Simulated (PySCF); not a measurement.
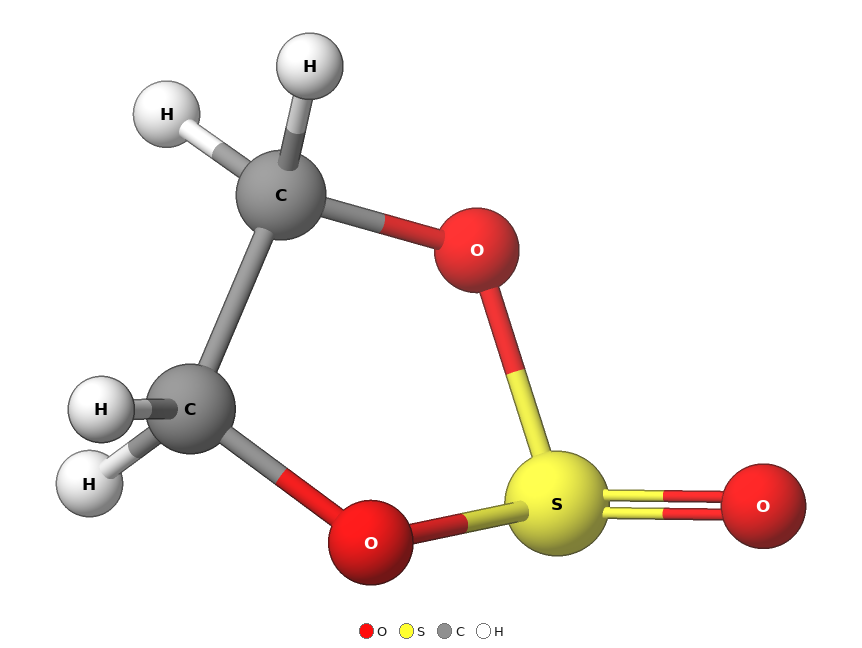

Geometry: a frame of a GFN2-xTB molecular-dynamics simulation, not a minimum. Properties computed with PBE0/def2-SVPD, gas phase (PySCF 2.14.0). Excitations: vertical, linear response.

What does the calculation give?

The species is C₂H₄O₃S (`O=S1OCCO1`).
- dipole moment: 3.95 D
- HOMO energy (Kohn–Sham orbital): −8.07 eV
- LUMO energy (Kohn–Sham orbital): −0.41 eV
- HOMO–LUMO gap: 7.65 eV
- mean static polarisability: 53.6 bohr³
- lowest vertical singlet excitation: 6.21 eV
- its oscillator strength: 0.037
- brightest of the 5 lowest singlets: 7.66 eV
- its oscillator strength: 0.06

Run time: the TDDFT PBE0/def2-SVPD run behind this (10 atoms in its input) took 12 s of wall time on one thread of Arm Neoverse V2, with a peak memory of 0.72 GiB. The host was shared with other jobs.
